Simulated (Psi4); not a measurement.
# Property calculation of SiSbH5

System: SiSbH5 (SbH2(SiH3)), SMILES [H][Sb]([H])[SiH3].
Method: HF/def2-TZVPP, RHF, core potentials def2 (Psi4 1.11).

The geometry comes from this level: GFN2-xTB.

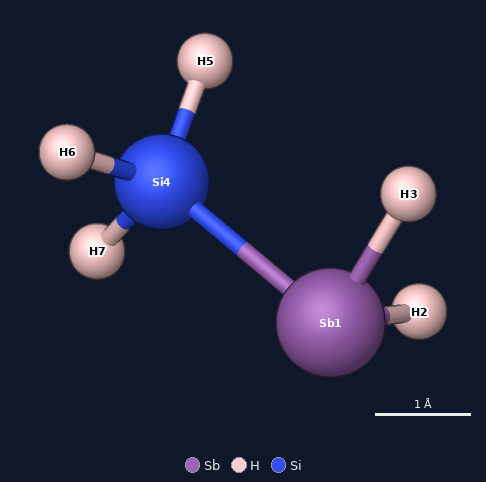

Fig. 1: The input geometry (ball-and-stick view, seen at a tilt; atoms are numbered from 1 in the order of the input). Sticks mark near contacts. Bond lengths as drawn: H–Sb 1.69 Å, H–Si 1.46 Å and Sb–Si 2.53 Å.

### Results in brief

- outcome: converged
- total energy: −531.098561 hartree
- basis functions: 162
- HOMO: −9.46 eV
- LUMO: 2.27 eV
- dipole moment: 0.15 D
- hardware: 1 thread of Intel Xeon (Sapphire Rapids), 16 GiB of memory available, shared host
- wall time: 3.6 s
- peak memory: 0.29 GiB

### The input (job.py)
```python
import psi4

psi4.set_memory('1600 MB')
psi4.set_num_threads(1)
psi4.core.set_output_file('psi4.out', False)

molecule = psi4.geometry("""
0 1
Sb     1.12977276     2.07563738     2.18393758
H      3.72527380     1.97997944     0.31830547
H     -0.11410166     4.24543981     0.19212846
Si    -0.85360819    -1.48237676    -0.33312092
H     -0.93552782    -1.15630452    -3.07328049
H     -3.45615790    -1.82900922     0.53105084
H      0.50434901    -3.83334724     0.18097907
units bohr
symmetry c1
""")

psi4.set_options(dict(puream=True, scf_type='df'))

e_tot, wfn = psi4.energy('scf/def2-TZVPP', molecule=molecule, return_wfn=True)
psi4.oeprop(wfn, 'DIPOLE', 'QUADRUPOLE', 'MULLIKEN_CHARGES', 'LOWDIN_CHARGES')
print(f'total energy {e_tot:.8f} hartree = {e_tot * 27.211386:.5f} eV')
```

Launch command:
```bash
python job.py
```

### Output
```
=> Loading Basis Set <=

    Name: DEF2-TZVPP
    Role: ORBITAL
    Keyword: BASIS

    !!!  WARNING: ECP capability is in beta. Please check occupations closely.  !!!

         ---------------------------------------------------------
                                   SCF
                              RHF Reference
                        1 Threads,   1525 MiB Core
         ---------------------------------------------------------

  ==> Geometry <==

    Molecular point group: c1
    Full point group: C1

    Geometry (in Bohr), charge = 0, multiplicity = 1:

       Center              X                  Y                   Z               Mass
    ------------   -----------------  -----------------  -----------------  -----------------
         SB           0.399300607216     0.718553005187     0.541125705921   120.903812000000
         H            2.994801647216     0.622895065187    -1.324506404079     1.007825032230
         H           -0.844573812784     2.888355435187    -1.450683414079     1.007825032230
         SI          -1.584080342784    -2.839461134813    -1.975932794079    27.976926534650
         H           -1.665999972784    -2.513388894813    -4.716092364079     1.007825032230
         H           -4.186630052784    -3.186093594813    -1.111761034079     1.007825032230
         H           -0.226123142784    -5.190431614813    -1.461832804079     1.007825032230

  Running in c1 symmetry.

  Rotational constants: A =      1.49163  B =      0.09800  C =      0.09795 [cm^-1]
  Rotational constants: A =  44717.98896  B =   2937.96693  C =   2936.39209 [MHz]
  Nuclear repulsion =  114.304991696554737

  Charge       = 0
  Multiplicity = 1
  Electrons    = 42
  Nalpha       = 21
  Nbeta        = 21

  ==> Algorithm <==

  SCF Algorithm Type is DF.
  DIIS enabled.
  MOM disabled.
  Fractional occupation disabled.
  Guess Type is SAD.
  Energy threshold   = 1.00e-06
  Density threshold  = 1.00e-06
  Integral threshold = 1.00e-12

  ==> Primary Basis <==

  Basis Set: DEF2-TZVPP
    Blend: DEF2-TZVPP
    Number of shells: 60
    Number of basis functions: 162
    Number of Cartesian functions: 182
    Spherical Harmonics?: true
    Max angular momentum: 3

  Core potential: DEF2-TZVPP
    Number of shells: 4
    Number of ECP primitives: 18
    Number of ECP core electrons: 28
    Max angular momentum: 3

   => Loading Basis Set <=

    Name: (DEF2-TZVPP AUX)
    Role: JKFIT
    Keyword: DF_BASIS_SCF

  ==> Integral Setup <==

  DFHelper Memory: AOs need 0.090 GiB; user supplied 1.118 GiB.
  SCF_SUBTYPE=INCORE selected. In-core MEM_DF algorithm will be used.
  Using in-core AOs.

  ==> MemDFJK: Density-Fitted J/K Matrices <==

    J tasked:                   Yes
    K tasked:                   Yes
    wK tasked:                   No
    Memory [MiB]:              1144
    Algorithm:                 Core
    Schwarz Cutoff:           1E-12
    Mask sparsity (%):       3.3913
    Fitting Condition:        1E-10

   => Auxiliary Basis Set <=

  Basis Set: (DEF2-TZVPP AUX)
    Blend: DEF2-UNIVERSAL-JKFIT
    Number of shells: 114
    Number of basis functions: 436
    Number of Cartesian functions: 564
    Spherical Harmonics?: true
    Max angular momentum: 5

  Minimum eigenvalue in the overlap matrix is 2.1794206316E-03.
  Reciprocal condition number of the overlap matrix is 4.0253115835E-04.
    Using symmetric orthogonalization.

  ==> Pre-Iterations <==

  SCF Guess: Superposition of Atomic Densities via on-the-fly atomic UHF (no occupation information).

   -------------------------
    Irrep   Nso     Nmo
   -------------------------
     A        162     162
   -------------------------
    Total     162     162
   -------------------------

  ==> Iterations <==

                           Total Energy        Delta E     RMS |[F,P]|

   @DF-RHF iter SAD:  -528.97216172610797   -5.28972e+02   0.00000e+00
   @DF-RHF iter   1:  -530.94413377000740   -1.97197e+00   3.37997e-03 ADIIS/DIIS
   @DF-RHF iter   2:  -531.07359209591743   -1.29458e-01   1.73314e-03 ADIIS/DIIS
   @DF-RHF iter   3:  -531.09687229829501   -2.32802e-02   1.93029e-04 ADIIS/DIIS
   @DF-RHF iter   4:  -531.09836818925885   -1.49589e-03   6.15275e-05 DIIS
   @DF-RHF iter   5:  -531.09855101146741   -1.82822e-04   1.57191e-05 DIIS
   @DF-RHF iter   6:  -531.09856031171216   -9.30024e-06   4.53705e-06 DIIS
   @DF-RHF iter   7:  -531.09856100002537   -6.88313e-07   1.30154e-06 DIIS
   @DF-RHF iter   8:  -531.09856107441522   -7.43898e-08   3.60684e-07 DIIS
  Energy and wave function converged.

  ==> Post-Iterations <==

    Orbital Energies [Eh]
    ---------------------

    Doubly Occupied:

       1A    -68.773160     2A     -6.514967     3A     -6.125153
       4A     -4.585403     5A     -4.584476     6A     -4.580393
       7A     -4.231241     8A     -4.231059     9A     -4.230909
      10A     -1.617385    11A     -1.615865    12A     -1.611842
      13A     -1.610652    14A     -1.607661    15A     -0.775877
      16A     -0.686766    17A     -0.497395    18A     -0.494029
      19A     -0.455012    20A     -0.409981    21A     -0.347769

    Virtual:

      22A      0.083316    23A      0.090153    24A      0.114695
      25A      0.145950    26A      0.147531    27A      0.181760
      28A      0.200310    29A      0.201257    30A      0.215613
      31A      0.274161    32A      0.281474    33A      0.282076
      34A      0.286765    35A      0.297957    36A      0.325284
      37A      0.390769    38A      0.416685    39A      0.427822
      40A      0.434137    41A      0.463965    42A      0.490426
      43A      0.492880    44A      0.530101    45A      0.576913
      46A      0.585088    47A      0.636432    48A      0.670323
      49A      0.688533    50A      0.726617    51A      0.857659
      52A      0.861890    53A      0.873929    54A      0.884260
      55A      0.923930    56A      0.929232    57A      0.936723
      58A      0.966292    59A      1.011093    60A      1.042228
      61A      1.054726    62A      1.083189    63A      1.084843
      64A      1.152623    65A      1.156538    66A      1.172393
      67A      1.196035    68A      1.204346    69A      1.241120
      70A      1.263195    71A      1.281840    72A      1.289998
      73A      1.326224    74A      1.366357    75A      1.391602
      76A      1.404819    77A      1.414802    78A      1.459247
      79A      1.465476    80A      1.494737    81A      1.501118
      82A      1.527393    83A      1.556563    84A      1.568544
      85A      1.623093    86A      1.651653    87A      1.667452
      88A      1.680863    89A      1.718005    90A      1.731073
      91A      1.782945    92A      1.893575    93A      1.898783
      94A      2.006831    95A      2.201809    96A      2.674050
      97A      2.728514    98A      2.741785    99A      2.781869
     100A      2.802953   101A      2.828027   102A      2.928251
     103A      2.954825   104A      2.986066   105A      3.011616
     106A      3.082574   107A      3.088731   108A      3.444676
     109A      3.462486   110A      3.480576   111A      3.493609
     112A      3.502376   113A      3.569163   114A      3.587412
     115A      3.640185   116A      3.653266   117A      3.670708
     118A      3.694261   119A      3.723011   120A      3.747561
     121A      3.834086   122A      3.845741   123A      3.847109
     124A      3.880105   125A      3.915254   126A      3.941073
     127A      3.947479   128A      3.988420   129A      4.067756
     130A      4.132694   131A      4.161672   132A      4.165573
     133A      4.173593   134A      4.198127   135A      4.214605
     136A      4.237778   137A      4.257402   138A      4.279202
     139A      4.313520   140A      4.345187   141A      4.390438
     142A      4.475183   143A      4.479108   144A      4.782550
     145A      4.858199   146A      4.913915   147A      4.917414
     148A      4.945474   149A      5.097306   150A      5.099166
     151A      5.147763   152A      5.662437   153A      5.680376
     154A      7.086728   155A      7.320854   156A      7.324406
     157A     12.627793   158A     39.908428   159A     39.988212
     160A     40.035153   161A     41.014713   162A    113.493507

    Final Occupation by Irrep:
              A
    DOCC [    21 ]
    NA   [    21 ]
    NB   [    21 ]

  @DF-RHF Final Energy:  -531.09856107441522

   => Energetics <=

    Nuclear Repulsion Energy =            114.3049916965547368
    One-Electron Energy =               -1051.6332564441943305
    Two-Electron Energy =                 406.2297036732244351
    Total Energy =                       -531.0985610744152154

Computation Completed

Properties will be evaluated at   0.000000,   0.000000,   0.000000 [a0]

Properties computed using the SCF density matrix

 Multipole Moments:

 ------------------------------------------------------------------------------------
     Multipole            Electronic (a.u.)      Nuclear  (a.u.)        Total (a.u.)
 ------------------------------------------------------------------------------------

 L = 1.  Multiply by 2.5417464519 to convert [e a0] to [Debye]
 Dipole X            :         16.9077049          -16.9217362           -0.0140313
 Dipole Y            :         30.5918989          -30.6044004           -0.0125015
 Dipole Z            :         25.3359891          -25.2820439            0.0539452
 Magnitude           :                                                    0.0571249

 ------------------------------------------------------------------------------------

	total time  =          2 seconds =       0.03 minutes

Properties will be evaluated at   0.000000,   0.000000,   0.000000 [a0]
OEProp: No title given, name of density matrix used for the following properties is 'SCF density'

 Multipole Moments:

 ------------------------------------------------------------------------------------
     Multipole            Electronic (a.u.)      Nuclear  (a.u.)        Total (a.u.)
 ------------------------------------------------------------------------------------

 L = 1.  Multiply by 2.5417464519 to convert [e a0] to [Debye]
 Dipole X            :         16.9077049          -16.9217362           -0.0140313
 Dipole Y            :         30.5918989          -30.6044004           -0.0125015
 Dipole Z            :         25.3359891          -25.2820439            0.0539452
 Magnitude           :                                                    0.0571249

 L = 2.  Multiply by 1.3450342976 to convert [e a0^2] to [Debye ang]
 Quadrupole XX       :       -101.1322128           68.8341905          -32.2980223
 Quadrupole XY       :        -88.1636894           87.6962085           -0.4674809
 Quadrupole XZ       :        -58.9861046           58.8908315           -0.0952731
 Quadrupole YY       :       -209.6783521          176.8903691          -32.7879830
 Quadrupole YZ       :       -105.7192469          105.4591880           -0.2600588
 Quadrupole ZZ       :       -124.4709741           90.8684319          -33.6025422
 Traceless XX        :         43.9616335          -43.3634733            0.5981602
 Traceless YY        :        -64.5845058           64.6927052            0.1081995
 Traceless ZZ        :         20.6228723          -21.3292319           -0.7063597

 ------------------------------------------------------------------------------------
  Mulliken Charges: (a.u.)
   Center  Symbol    Alpha    Beta     Spin     Total
       1    SB    11.36594 11.36594  0.00000  0.26813
       2     H     0.56620  0.56620  0.00000 -0.13240
       3     H     0.56534  0.56534  0.00000 -0.13069
       4    SI     6.86229  6.86229  0.00000  0.27542
       5     H     0.54468  0.54468  0.00000 -0.08936
       6     H     0.54823  0.54823  0.00000 -0.09646
       7     H     0.54732  0.54732  0.00000 -0.09464

   Total alpha = 21.00000, Total beta = 21.00000, Total charge = -0.00000

  Lowdin Charges: (a.u.)
   Center  Symbol    Alpha    Beta     Spin     Total
       1    SB    11.32533 11.32533  0.00000  0.34933
       2     H     0.56928  0.56928  0.00000 -0.13856
       3     H     0.56921  0.56921  0.00000 -0.13842
       4    SI     6.85868  6.85868  0.00000  0.28264
       5     H     0.55943  0.55943  0.00000 -0.11886
       6     H     0.55919  0.55919  0.00000 -0.11838
       7     H     0.55888  0.55888  0.00000 -0.11775

  Total alpha = 21.00000, Total beta = 21.00000, Total charge = -0.00000
```

### Standard output
```
total energy -531.09856107 hartree = -14451.92795 eV
```

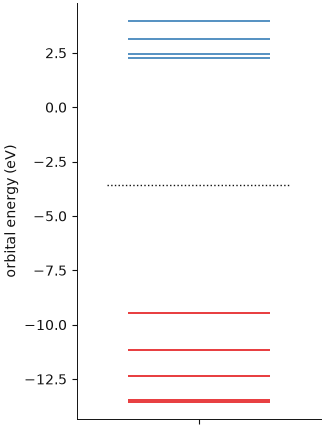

Fig. 2: Orbital energies near the frontier; the dotted line parts filled from empty levels, and levels within 0.02 eV of each other stand side by side. Highest filled −9.46 eV, lowest empty 2.27 eV, 11.73 eV apart.

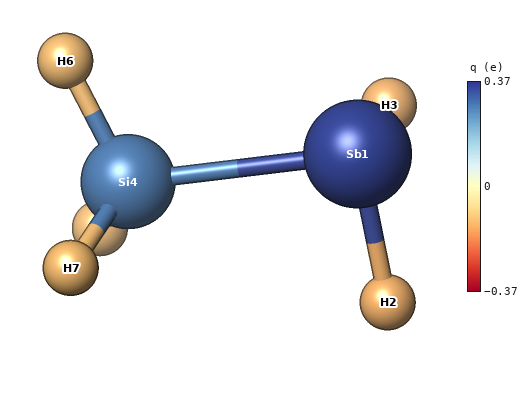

Fig. 3: Löwdin charges, as the colour of each atom (ball-and-stick view, seen at a tilt; atoms are numbered from 1 in the order of the input). By element: Sb +0.35, H −0.14 to −0.12 and Si +0.28 e.
